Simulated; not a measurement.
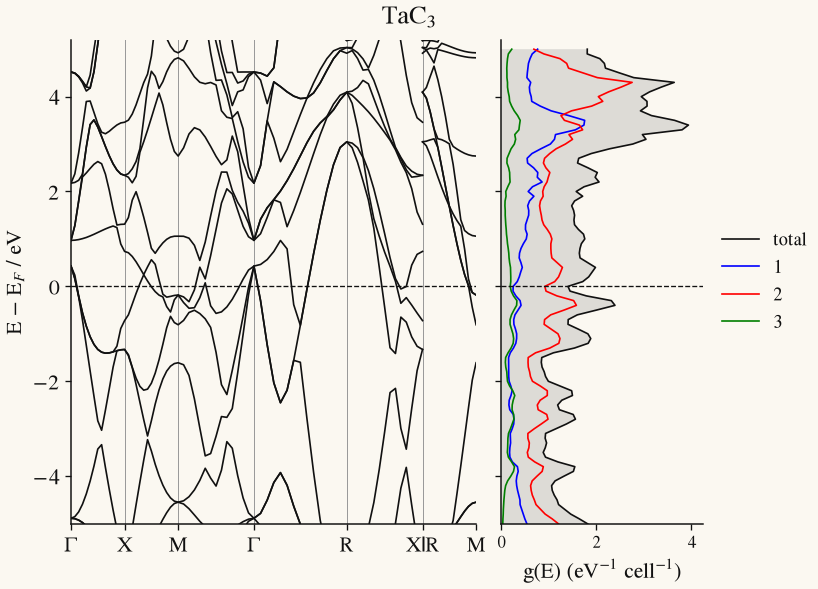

Band structure and density of states. Energies are counted from the Fermi level. The partial curves are projected on Löwdin-orthogonalised atomic shells.

Calculation on TaC3, space group Pm-3m (No. 221), 4 atoms in the cell; a = 3.30 Å, b = 3.30 Å, c = 3.30 Å, α = 90.00°, β = 90.00°, γ = 90.00°.

Method: DFT PBE, scalar-relativistic, plane waves, PAW, no spin polarisation, 14×14×14 k mesh, Gaussian smearing of 0.1 eV.

Assign each number in the legend. The candidates: C 2p, C 2s, Ta 5d.

Answer. 1 is Ta 5d; 2 is C 2p; 3 is C 2s.

Is there a gap at the Fermi level?

Answer. A metal: 4 bands cross the Fermi level along this path.

The structure is an invented one, so it need not be a known or stable phase. Spin-orbit coupling is left out, which matters for Ta.

Cost: the PBE single point behind this (4 atoms in its input) took 55 s on one thread of Intel Xeon Platinum 8259CL (Skylake/Cascade Lake), with a peak memory of 0.42 GiB. The host was shared with other jobs. The program was a development build.
